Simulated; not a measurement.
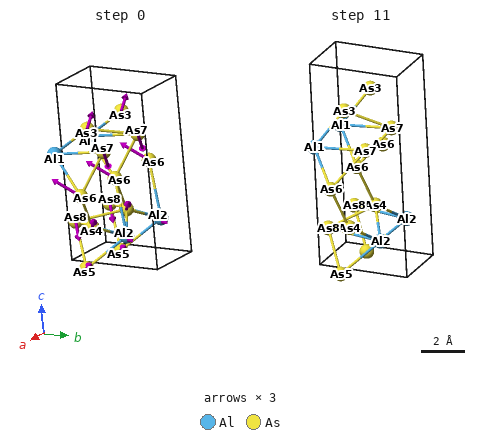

The structure of crystalline AlAs$_{3}$ (a generated structure, set up in P1) (coarse preliminary run) before (left) and after (right) a relaxation, at one scale. The purple arrows give the displacements (the part carried along by the change of the cell is left out), magnified 3 times.

A ball-and-stick model of the cell of the calculation, repeated 2 × 1 × 1 with one cell outlined, seen slightly off an axis.

Method: DFT PBE, scalar-relativistic, plane waves, PAW.

Input
```yaml
crystal:
  lattice:
    - [4.6456611429, 0.0, 0.0]
    - [1.8930588983, 5.0593532437, 0.0]
    - [2.1743617546, 0.4499273428, 8.9338268494]
  atoms:
    - { symbol: Al, position: [0.8715640191, 0.276080691, 0.7063639475] }
    - { symbol: Al, position: [0.1663839286, 0.7460896914, 0.194008703] }
    - { symbol: As, position: [0.2583102597, 0.4297743865, 0.7946860867] }
    - { symbol: As, position: [0.7166513326, 0.579735436, 0.2918027989] }
    - { symbol: As, position: [0.4790747755, 0.367381666, 0.0220019737] }
    - { symbol: As, position: [0.0006803555, 0.5962133954, 0.4980516778] }
    - { symbol: As, position: [0.8072493452, 0.8316227715, 0.7430856855] }
    - { symbol: As, position: [0.200085984, 0.1731019622, 0.2499991267] }
basis:
  ecutwfc: 420
kpoints:
  mp_grid: { grid: [4, 4, 2] }
hamiltonian:
  xc: pbe
scf:
  occupations: { method: gaussian, width: 0.1 }
  lower_state_search: "off"
output:
  forces: true
  stress: true
  eigenvalues: true
relax:
  adjacent_minimum: "off"
  f_tol: 0.04
  max_steps: 70
  cell: { stress_tol: 0.4 }
```

Command:
```bash
dft run input.yaml --threads 1 --pin off --max-ram 2560MiB --backend cpu --events-out ev --progress --plain --runs-dir out
```

### Describe what moved and what it gained.

As6 moves most relative to the cell: 0.54 Å along [2 −3 1]. By element the largest moves are As 0.54 Å, Al 0.34 Å. Cell: a 4.646 → 4.161 Å (−10.4 %), b 5.402 → 5.480 Å (+1.5 %), c 9.206 → 10.076 Å (+9.5 %), α 82.6° → 86.4°, β 76.3° → 86.3°, γ 69.5° → 66.6°. Volume +0.2 %. Near-neighbour distances that change, for instance: Al2–As6 2.814 → 3.727 Å, Al1–As5 3.041 → 3.604 Å, As6–As8 3.187 → 3.498 Å, Al2–As4 2.724 → 2.607 Å. Bond angles that change, for instance: Al2–As4–As6 67.4° → 95.8°, As3–Al1–As6 107.6° → 129.3°, As3–Al1–As3 127.9° → 106.6°. The space group stays P1 (No. 1). The energy falls by 41.7 meV per atom in 9 accepted moves (11 points after the start). Largest force component: 0.15 eV/Å at the start, 0.036 eV/Å at the end. The pressure goes from 0.20 to 0.10 GPa. The line search rejected the trial step at point 8 of the run, counted from 0. At 1 point the geometry stayed and the basis and grid were re-selected for the new cell (energy shift of 2.2 meV per atom at most each time).

Run time: the PBE cell relaxation behind this (8 atoms in its input) needed 4.9 min (wall time) on one thread of Arm Neoverse V1, with a peak memory of 0.49 GiB. The host was shared with other jobs. The program was a development build.
